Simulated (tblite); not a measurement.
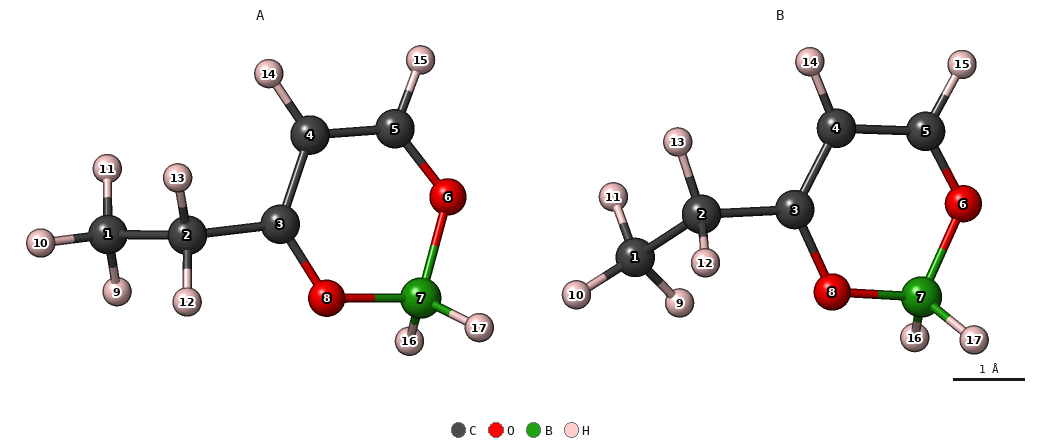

Two geometries of C$_{5}$H$_{9}$BO$_{2}$, drawn at one scale. One is the start of a relaxation, the other its converged end. A ball-and-stick model, seen at a tilt.

Computed with GFN2-xTB geometry optimisation, gas phase in tblite 0.8.0. 

Question: Which geometry has the lower energy?

Answer: Structure A is the relaxed one. The energy falls by 76.9 kJ/mol in 125 geometry steps. The atom that moves furthest after the best rigid fit is H10 (0.77 Å). By element the largest moves are H 0.77 Å, B 0.35 Å, C 0.34 Å, O 0.34 Å. Some distances before and after: C3–O8 1.367 → 1.263 Å, C3–C4 1.319 → 1.402 Å, B7–O8 1.468 → 1.543 Å, C4–C5 1.450 → 1.384 Å. Among the angles between lasting bonds that change: C2–C1–H11 104.3° → 110.7°, H16–B7–H17 109.6° → 115.8°, H10–C1–H11 113.9° → 108.6°. Among other motions, torsion angles change about C2–C3 by about 40°, C1–C2 by about 25°.

Cost: the GFN2-xTB geometry optimisation behind this (17 atoms in its input) took 0.56 s (wall time) on one thread of Arm Neoverse V2, with a peak memory of 0.18 GiB. The host was shared with other jobs.
